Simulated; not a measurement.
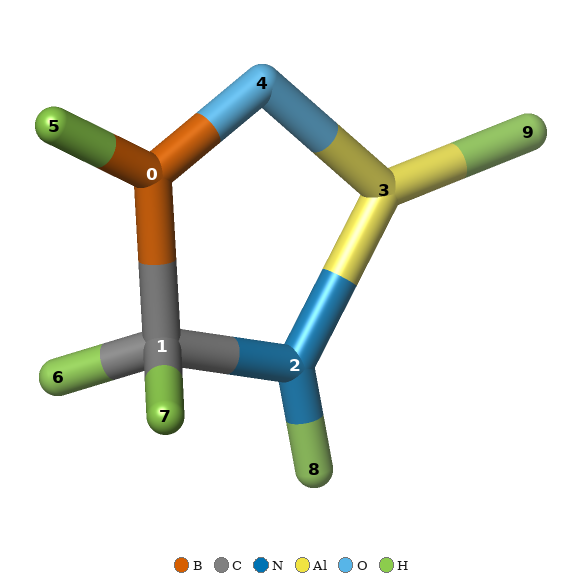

The structure as it stands in the input. Atoms are numbered from 0, in the order of the input.

Input file:

```yaml
crystal:
  periodic: [false, false, false]
  atoms:
    - {symbol: B, position_ang: [-1.210023, 0.287041, -0.464814]}
    - {symbol: C, position_ang: [-0.443980, -0.819539, 0.384255]}
    - {symbol: N, position_ang: [0.963054, -0.428931, 0.482397]}
    - {symbol: Al, position_ang: [1.174958, 1.087891, -0.382235]}
    - {symbol: O, position_ang: [-0.466026, 1.325465, -0.914863]}
    - {symbol: H, position_ang: [-2.386334, 0.224769, -0.706103]}
    - {symbol: H, position_ang: [-0.576529, -1.800437, -0.098824]}
    - {symbol: H, position_ang: [-0.924958, -0.914468, 1.370530]}
    - {symbol: H, position_ang: [1.561451, -1.048982, 0.998130]}
    - {symbol: H, position_ang: [2.391488, 2.036193, -0.665573]}
basis:
  gaussian: {orbitals: "6-31G*"}
magnetization: {spin_polarized: true, initial_magnetization: 0}
hamiltonian: {xc: {name: PBE}, dispersion: d4}
md: {timestep: 0.5 fs, n_steps: 20, ensemble: nvt_nose_hoover, temperature: 500, initial_velocities: maxwell_boltzmann, seed: 890}
```

It was started with:

```sh
dft run in.yaml --threads 2 --pin off --events-out ev --progress --plain --max-ram 4352MiB
```

Output (its end):

```
mean field -11920.34116919 eV, -438.0644580702 hartree, gradient 2.6e-5 eV, S^2 0.000000; 1 other end points of the search recorded, 0 dependent functions left out
the calculation of the forces begins
reference -11920.34121065 eV, -438.0644595940 hartree; 22, 22 occupied and 67, 67 virtual orbitals, 1047 factors
md step    20: t =    10.00 fs  T =   248.0 K  F+E_penalty+E_count = -11920.55115120 eV  E_kin = 0.256483 eV  conserved = -11920.29535902 eV  (31 SCF iters, 3 dispersion substeps)
Total energy: -11920.55119266 eV, -438.0721762906 hartree
Atom 0 at    -1.137055     0.211565    -0.488366 Å, force    -0.669182     2.186856     0.074031 eV/Å
Atom 1 at    -0.447712    -0.842358     0.404623 Å, force    -0.616456     0.174135     0.259887 eV/Å
Atom 2 at     0.920123    -0.424320     0.512619 Å, force     1.213734    -0.613667     0.234678 eV/Å
Atom 3 at     1.178598     1.100233    -0.412872 Å, force     0.579613    -0.418254     0.481802 eV/Å
Atom 4 at    -0.481251     1.384710    -0.882045 Å, force    -0.315642    -0.967227    -0.124994 eV/Å
Atom 5 at    -2.278321     0.194700    -0.732850 Å, force    -1.102410    -0.297623    -0.438665 eV/Å
Atom 6 at    -0.659097    -1.785653    -0.120637 Å, force     0.371337    -0.666258    -0.101752 eV/Å
Atom 7 at    -0.963430    -0.952891     1.398419 Å, force     0.026784     0.127084    -0.357777 eV/Å
Atom 8 at     1.482389    -1.139556     0.973213 Å, force     0.487018     0.363898    -0.007810 eV/Å
Atom 9 at     2.486287     1.927022    -0.730882 Å, force     0.025202     0.111056    -0.019400 eV/Å
Dipole moment:     0.326099    -0.281153     0.174633 e Å
```

The run converged.

The calculation behind this (10 atoms in its input) took 64 s on 2 threads of Arm Neoverse V1. The host was shared with other jobs. The program was a development build.
